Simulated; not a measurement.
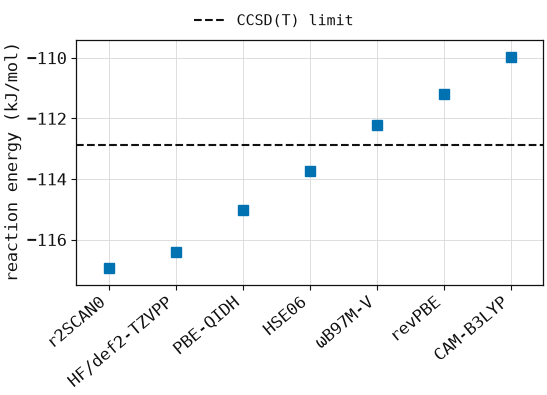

Electronic reaction energy of CH₅NSe (NC[SeH]) + CH₅FGe ([CH3][GeH2][F]) → CH₅FGeSe ([CH3][GeH]([F])[SeH]) + CH₅N (CN) (SMILES in brackets) at several levels (functionals in def2-TZVPP unless a basis is named), isolated molecules at PBE0-D4 triple-zeta geometries, minima by their frequencies, no zero-point or thermal terms. The line is frozen-core CCSD(T) at the basis limit (MP2 extrapolated from triple and quadruple zeta, plus CCSD(T) less MP2 in a smaller set). PBE-QIDH holds a correlation term that converges slowly with the basis, so part of the distance to the limit is basis error. No dispersion term is added to r2SCAN0, PBE-QIDH, HSE06, revPBE and CAM-B3LYP.

Q: Which level comes closest to the line (CCSD(T) limit), and which misses most?

A: Closest ωB97M-V (−112.2 kJ/mol), against −112.9 kJ/mol; farthest r2SCAN0 (−116.9 kJ/mol).

Q: Give the values.

A:
| level | kJ/mol | less CCSD(T) limit |
| --- | --- | --- |
| r2SCAN0 | −116.9 | −4.0 |
| HF/def2-TZVPP | −116.4 | −3.5 |
| PBE-QIDH | −115.0 | −2.1 |
| HSE06 | −113.7 | −0.8 |
| ωB97M-V | −112.2 | 0.7 |
| revPBE | −111.2 | 1.7 |
| CAM-B3LYP | −110.0 | 2.9 |
| CCSD(T) limit | −112.9 | 0.0 |

Caveats: no scalar relativity up to krypton; outer-core shells are correlated without core-valence functions, which makes the correlated values less sure.
